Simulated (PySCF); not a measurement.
## NMR shielding calculation of C5H12O

System: C5H12O (n-BuOMe), SMILES CCCCOC.
Method: GIAO PBE0/pcSseg-1 NMR shielding, non-relativistic, gas phase (PySCF 2.14.0).

The geometry comes from this level: GFN2-xTB. Figures and captions count atoms from 1; the log counts them from 0 in places.

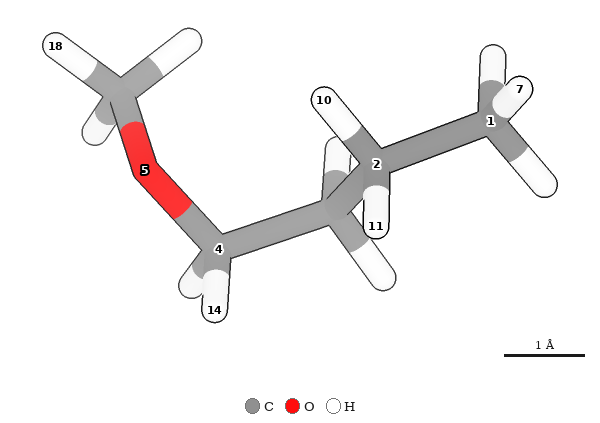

*The input geometry (stick view, seen at a tilt; atoms are numbered from 1 in the order of the input).*

Bond lengths as drawn: C–C 1.52 to 1.53 Å, C–H 1.09 to 1.10 Å and C–O 1.40 to 1.41 Å.

## Input
```
{"job": {"xc": "PBE0", "basis": "pcSseg-1", "kind": "nmr", "pop": false}, "charge": 0, "multiplicity": 1}
C     -2.426603     0.413340     0.659961
C     -1.301327     0.050127    -0.300148
C     -0.173149    -0.700825     0.402651
C      0.978986    -1.018736    -0.555885
O      1.568265     0.111747    -1.157384
C      2.352755     0.893496    -0.293480
H     -3.220110     0.940918     0.136252
H     -2.058878     1.054058     1.458863
H     -2.848877    -0.483305     1.109105
H     -0.894314     0.955853    -0.753309
H     -1.695294    -0.572275    -1.106415
H      0.197103    -0.105506     1.240118
H     -0.547086    -1.643513     0.807486
H      0.603590    -1.613011    -1.393482
H      1.747921    -1.603318    -0.025860
H      3.103874     0.281426     0.222011
H      1.748975     1.416471     0.456528
H      2.855411     1.629371    -0.918670
```

The first line tells a small driver script what to run in PySCF; the rest is the geometry in Å.

Machine: 1 CPU thread, shared host.

Launch command:
```bash
OMP_NUM_THREADS=1 python <driver script> task.json out
```

## Output
```
coarse grid: 13960 points
cycle   1  E = -272.4837172389  dE =  4.504e-01  |g| = 5.859e-01  |ddm| = 3.433e+00
cycle   2  E = -272.4281846251  dE =  5.553e-02  |g| = 8.104e-01  |ddm| = 1.235e+00
cycle   3  E = -272.5558760591  dE = -1.277e-01  |g| = 8.481e-02  |ddm| = 7.860e-01
cycle   4  E = -272.5570225488  dE = -1.146e-03  |g| = 3.356e-02  |ddm| = 7.488e-02
cycle   5  E = -272.5572764232  dE = -2.539e-04  |g| = 5.221e-03  |ddm| = 2.961e-02
cycle   6  E = -272.5572818925  dE = -5.469e-06  |g| = 1.469e-03  |ddm| = 5.253e-03
final grid: 131712 points
cycle   7  E = -272.6054893843  dE = -3.430e-05  |g| = 1.238e-02  |ddm| = 2.697e-02
cycle   8  E = -272.6054642535  dE =  2.513e-05  |g| = 1.704e-02  |ddm| = 1.983e-02
cycle   9  E = -272.6055210423  dE = -5.679e-05  |g| = 1.514e-03  |ddm| = 1.177e-02
cycle  10  E = -272.6055215221  dE = -4.798e-07  |g| = 1.422e-04  |ddm| = 1.405e-03
cycle  11  E = -272.6055215259  dE = -3.802e-09  |g| = 5.562e-05  |ddm| = 1.746e-04
cycle  12  E = -272.6055215266  dE = -6.751e-10  |g| = 1.686e-05  |ddm| = 5.314e-05
```

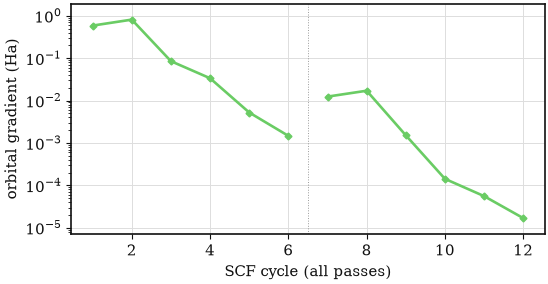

*Convergence of the self-consistent field: orbital gradient against the SCF cycle. The dotted line marks the change from a coarse to the final integration grid.*

The first 6 cycles use a coarse grid, the final grid takes over at cycle 7, and the field converges after 12 cycles in all.

```
converged SCF energy = -272.6055215266

GIAO shielding tensors (ppm)
atom      isotropic    diamagn.    paramagn.     s11        s22        s33       span
  0 C      169.911     245.875     -75.964    159.061    163.250    187.421     28.360
  1 C      163.340     248.107     -84.767    148.466    170.574    170.980     22.514
  2 C      154.144     251.471     -97.327    132.008    152.459    177.966     45.958
  3 C      110.860     244.533    -133.673     81.676     97.828    153.075     71.400
  4 O      322.097     395.543     -73.446    297.145    315.857    353.288     56.143
  5 C      129.295     245.168    -115.873     92.487    112.538    182.858     90.371
  6 H       30.403      28.060       2.343     25.733     27.660     37.816     12.083
  7 H       30.865      29.919       0.946     26.607     29.286     36.702     10.095
  8 H       30.810      29.124       1.686     26.744     28.847     36.839     10.095
  9 H       29.935      32.602      -2.668     24.307     31.115     34.382     10.075
 10 H       30.676      31.977      -1.301     25.738     30.052     36.239     10.501
 11 H       29.899      33.889      -3.990     25.951     30.688     33.058      7.107
 12 H       30.846      32.946      -2.100     26.391     29.935     36.212      9.821
 13 H       27.805      30.541      -2.737     22.993     27.704     32.717      9.724
 14 H       28.220      30.665      -2.445     23.134     28.525     32.999      9.865
 15 H       28.901      28.969      -0.068     25.227     26.452     35.026      9.800
 16 H       28.134      31.317      -3.183     23.505     27.330     33.567     10.062
 17 H       27.947      28.487      -0.540     24.097     25.431     34.313     10.215
```

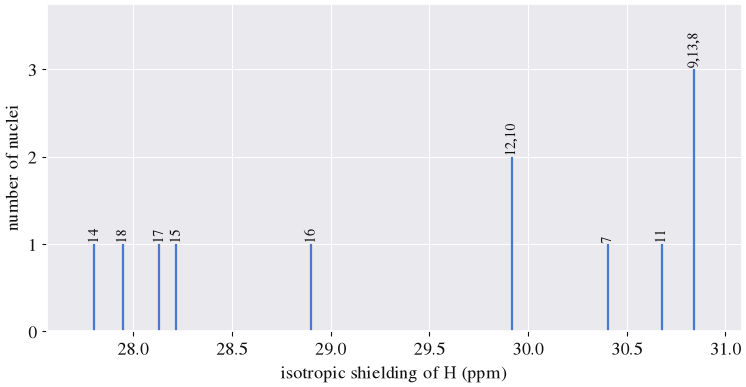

*Isotropic shieldings of the hydrogen nuclei in this fixed geometry, labelled by atom number; shielding grows to the right, so chemical shift grows to the left.*

The least shielded is H14 (27.8 ppm), the most shielded H8 (30.9 ppm).

## Summary

- outcome: converged
- total energy: −272.605522 hartree
- HOMO: −7.23 eV
- LUMO: 1.43 eV
- dipole moment: 1.25 D
- isotropic shielding, C: 110.9 to 169.9 ppm
- isotropic shielding, O: 322.1 ppm
- isotropic shielding, H: 27.8 to 30.9 ppm
- wall time: 11 s
- peak memory: 0.81 GiB

Hardware: one thread of Intel Xeon 6975P-C. The machine was shared with other jobs.
